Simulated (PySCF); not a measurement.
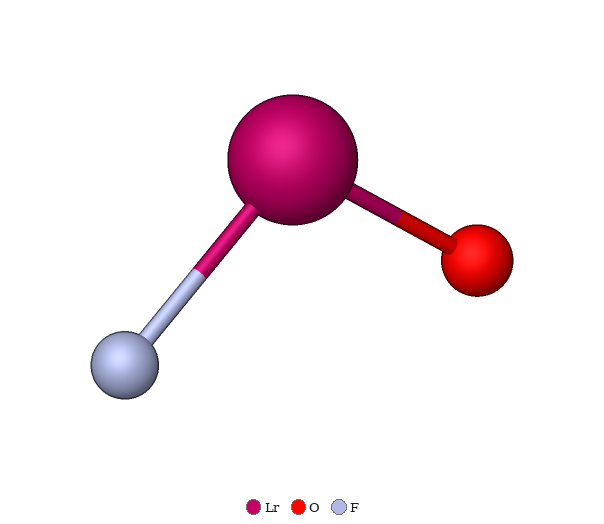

A ball-and-stick model of a molecule. Every bond is drawn as one stick, whatever its order.

Charge 0, singlet. The computed structure is the end point of a PBE0/RSC97/def2-SVP with core potentials optimisation.

**Give the formula.**

LrOF, 3 atoms: 1 lawrencium, 1 oxygen and 1 fluorine.

**What is the point group of this geometry?**

Cs.

**Count the bonded pairs by element.**

1 Lr–O, 1 F–Lr. Sticks follow a distance rule.

More results for the same structure follow; atom numbers are the same in all pictures, views and colours differ.

**Electronic properties**

Properties computed with RKS-based PBE0, Lr Stuttgart RSC 1997 with ECP60, O def2-SVP, F def2-SVP; scalar-relativistic core potentials; density fitting (PySCF 2.14.0).

Computed properties:

- dipole moment: 7.62 D
- HOMO energy (Kohn–Sham orbital): −6.86 eV
- LUMO energy (Kohn–Sham orbital): −3.10 eV
- HOMO–LUMO gap: 3.76 eV
- mean static polarisability: 38.0 bohr³
- ideal-gas entropy at 298 K (rigid rotor, harmonic): 293.8 J/(mol K)
- harmonic zero-point energy: 9.5 kJ/mol

**Vibrations**

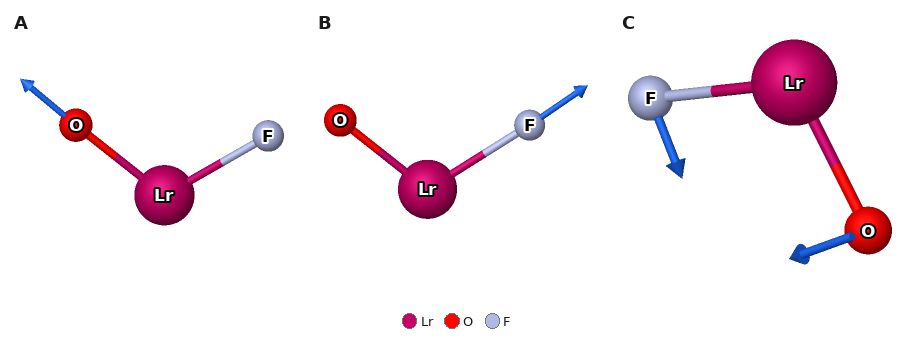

3 normal modes of one molecule or complex, as arrows. Harmonic vibrations computed with RKS-based PBE0, Lr Stuttgart RSC 1997 with ECP60, O def2-SVP, F def2-SVP; scalar-relativistic core potentials; density fitting (PySCF 2.14.0) at a stationary point of the same level.

**Match the panels to the wavenumbers 208 cm⁻¹, 569 cm⁻¹, 820 cm⁻¹.**

A: 820 cm⁻¹, Lr–O stretching
B: 569 cm⁻¹, Lr–F stretching
C: 208 cm⁻¹, F–Lr–O bending

**Bond orders**

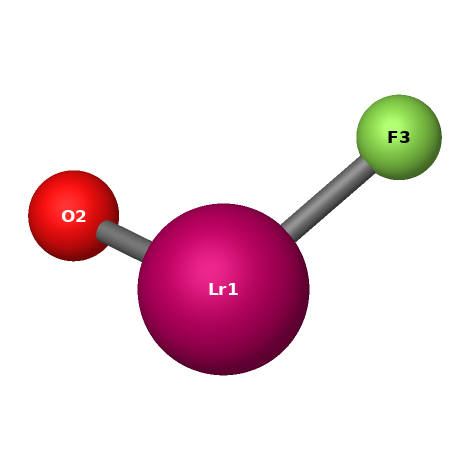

Every bond is drawn as one stick. Computed with PBE0/RSC97/def2-SVP, core potentials on Lr (PySCF 2.14.0).

List the Mayer bond orders of Lr1–O2, Lr1–F3.

```
  bond  Mayer order  length (Å)
Lr1–O2         2.29       1.843
Lr1–F3         1.07       2.001
```

The search tried a few shapes and spins; others may lie lower.

Run time: the PySCF run behind this (3 atoms in its input) took 1.7 min of wall time on 4 threads (processor not recorded).
